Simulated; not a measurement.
# Run report: W₄CSe₈O, single-point calculation

The run: single-point calculation of W₄CSe₈O (slab, 14 atoms in the cell). Method and program: DFT, PBE, dispersion d3bj, plane waves, PAW, Ueff = 2 eV on W d.

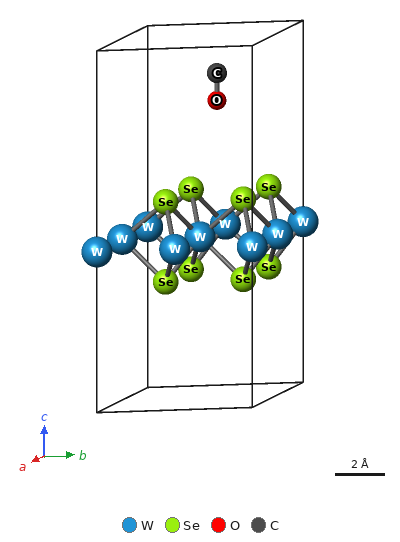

The structure as given in the input (ball-and-stick view of the cell of the calculation, with the vacuum cut short, seen slightly off an axis). Near neighbours in the crystal (not all of them lie inside the picture): W has 6 Se at 2.54 Å; Se has 3 W at 2.54 Å; O has 1 C at 1.15 Å; C has 1 O at 1.15 Å.

Input
```yaml
crystal:
  lattice:
    - [6.5715067598, 1.0e-10, 0.0]
    - [-3.28575338, 5.6910917951, 0.0]
    - [0.0, 0.0, 22.518709376]
  atoms:
    - { symbol: W, position: [0.0, 0.0, 0.2524280852] }
    - { symbol: W, position: [0.0, 0.5, 0.2524280852] }
    - { symbol: W, position: [0.5, 0.0, 0.2524280852] }
    - { symbol: W, position: [0.5, 0.5, 0.2524280852] }
    - { symbol: Se, position: [0.1666666667, 0.3333333333, 0.3272260969] }
    - { symbol: Se, position: [0.1666666667, 0.8333333333, 0.3272260969] }
    - { symbol: Se, position: [0.6666666667, 0.3333333333, 0.3272260969] }
    - { symbol: Se, position: [0.6666666667, 0.8333333333, 0.3272260969] }
    - { symbol: Se, position: [0.1666666667, 0.3333333333, 0.1776300734] }
    - { symbol: Se, position: [0.1666666667, 0.8333333333, 0.1776300734] }
    - { symbol: Se, position: [0.6666666667, 0.3333333333, 0.1776300734] }
    - { symbol: Se, position: [0.6666666667, 0.8333333333, 0.1776300734] }
    - { symbol: O, position: [0.1666666667, 0.5, 0.4915339148] }
    - { symbol: C, position: [0.1666666667, 0.5, 0.5426025609] }
kpoints:
  mp_grid: { grid: [6, 6, 1] }
hamiltonian:
  xc: pbe
  pseudopotentials: { kind: paw, source: dft }
  dispersion: d3bj
  hubbard: { sites: [{ species: W, l: d, u_eff: 2.0 }], double_counting: fll }
scf:
  occupations: { method: gaussian, width: 0.05 }
output:
  forces: true
  eigenvalues: true
efield:
  axis: 3
  dipole_correction: true
  ramp_width: 0.04
```

Run as:
```bash
dft run input.yaml --threads 2 --pin off --max-ram 6144MiB --backend cpu --events-out ev --progress --plain --runs-dir out
```

Output
```
W: projections on atomic orbitals take those of the free atom [Kr 4d10] 4f14 5s2 5p6 5d4 6s2, of charge +0.00 (hamiltonian.pseudopotentials.projection_atoms); the dataset's partial waves leave at most 1.1e-5 of an orbital's norm unspanned inside its sphere
Se: projections on atomic orbitals take those of the free atom [Ar] 3d10 4s2 4p4, of charge +0.00 (hamiltonian.pseudopotentials.projection_atoms); the dataset's partial waves leave at most 1.0e-7 of an orbital's norm unspanned inside its sphere
O: projections on atomic orbitals take those of the free atom [He] 2s2 2p4, of charge +0.00 (hamiltonian.pseudopotentials.projection_atoms); the dataset's partial waves leave at most 3.8e-11 of an orbital's norm unspanned inside its sphere
C: projections on atomic orbitals take those of the free atom [He] 2s2 2p2, of charge +0.00 (hamiltonian.pseudopotentials.projection_atoms); the dataset's partial waves leave at most 1.9e-11 of an orbital's norm unspanned inside its sphere
Engine: dft, x86_64-unknown-linux-gnu
Pseudopotentials: kind: paw
Pseudopotential: W, paw, valence charge 28, recommended cutoff 760 eV (normal), W.paw
Pseudopotential: Se, paw, valence charge 16, recommended cutoff 580 eV (normal), Se.paw
Pseudopotential: O, paw, valence charge 6, recommended cutoff 930 eV (normal), O.paw
Pseudopotential: C, paw, valence charge 4, recommended cutoff 820 eV (normal), C.paw
Functional definition: PBE
  parameter kappa = 0.804
  parameter beta = 0.06672455060314922
  exchange = pbe_x(kappa = kappa, mu = beta*pi^2/3)
  correlation = pbe_c(beta = beta)
Error: memory limit exceeded: the `cold-start seed` phase needs 6.02 GiB against the run's memory maximum of 6.00 GiB; largest carriers: wavefunctions 2.42 GiB, hubbard atomic tables 2.39 GiB, ion tables 0.58 GiB, unmodelled-tail allowance 0.30 GiB, trial-orbital tables 0.14 GiB; this run sums exchange and correlation above basis.xc_grid: 1 (its plan line states the level, which a resume's fixed deck keeps): xc box scratch, where this phase holds it, is freed by typing basis.xc_grid: 1 where that is served, the dense box, on which forces and the stress change with where the atoms sit on the grid; above 1 it holds sets of fields, each of the dense FFT grid's size, one where xc_sum_sets_ram_shed is told, and more where that grid is small for the threads, which a lower --threads can ease, or where more sets divide its points along the first axis more evenly among the threads; basis.xc_grid: 2 can take less where it holds more than four sets; beside a kernel that the sum folds it holds no such fields, which stand under nonlocal-correlation fold; on files that bring a core charge a lower level frees more under converged xc re-evaluation or converged xc re-evaluation excess, where this phase holds it, and far more under ion tables or, behind the SCF, source scf tables, which hold that charge on the exchange–correlation grid, the cube of the level in points for each point of the dense grid (where the key is left out runs that use forces, runs that use the stress, dielectric runs by a finite field, finite-displacement phonons, runs of phonons.displacement_patterns under a GGA or a meta-GGA, phonons by method: dfpt, dielectric runs by the response, runs on support functions, runs on PAW files under a meta-GGA or a hybrid on one, runs at kind: all_electron or under a hybrid on a GGA, runs under a text's formulas of a gradient, and runs on PAW files that evaluate rPW86 or Becke's exchange or LYP's correlation can take a finer level, which can go by the root key accuracy; a number is taken as typed; a frozen pass over a finer state takes that state's level too); a lower level also moves a phonon response's frequencies, a U that a linear-response series measures and a field's Born charges, by the response (dielectric, § Limitations, in the input reference) or by a finite field; with basis.ecutrho_ratio left out a phonons.method: dfpt run under a GGA can take a denser grid at level 1, and more memory; under checkpoint.post_process_only, output.atomic_orbital_hamiltonian's pass stands at its saved state's level: that level is lowered only in the run that saves the state, and a lower --threads takes less chiefly on a dense grid that is small for the threads; a later phase of this entry needs more than this one; wavefunction blocks cannot be spilled: the DFT+U terms tabulate every k-point at once
with nothing else changed it takes a maximum of at least 6.03 GiB, with nothing to spare, and 6.63 GiB leaves up to a tenth: --max-ram 6.63GiB where that set the maximum, else more of the term that did, and with no share typed, where 6.63 GiB is over 0.88 of the host's memory or its container's limit, a share of 0.88 or more that holds the maximum too (--max-ram-frac F), where one does; The budget is ten elevenths of this run's memory maximum, which was set by `override`, `--max-ram`. Only more of that lifts it, as far as the next of its terms, where there is one: `probe`, the memory found free on the host or within its container's limit (plus what this process already holds); `hard-limit-fraction`, `--max-ram-frac`'s share of the host's memory or its container's limit, at most the whole. Or run on fewer --threads (every phase holds memory for each worker), or reduce the deck (k-points, bands, cutoff, basis.xc_grid; a resume cannot: its deck is fixed); --dry-run prints the memory plan (there is none under scf.eigensolver.kind: dense, nor of a phonons: deck that is refused for the q-mesh of its integrals; under relax.cell it leaves out what runs after the relaxation; the manual's page Python interface lists what else it leaves out, under The engine at run.memory_plan())
```

What the run reported

| quantity | value |
| --- | --- |
| outcome | refused by the program |
| hardware | 2 threads of AMD EPYC (Zen 5), 32 GiB of memory available, shared host |

Settings chosen away from the usual ones: hamiltonian.hubbard set to {"sites": [{"species": "W", "l": "d", "u_eff": 2.0}], "double_counting": "fll"}; hamiltonian.pseudopotentials set to {"kind": "paw", "source": "dft"}; basis.ecutwfc removed. The program refused the input: “memory limit exceeded: the `cold-start seed` phase needs 6.02 GiB against the run's memory maximum of 6.00 GiB; largest carriers: wavefunctions 2.42 GiB, hubbard atomic tables 2.39 GiB, ion tables 0.58 GiB, unmodelled-tail allowance 0.30 GiB, trial-orbital tables 0.14 GiB …”
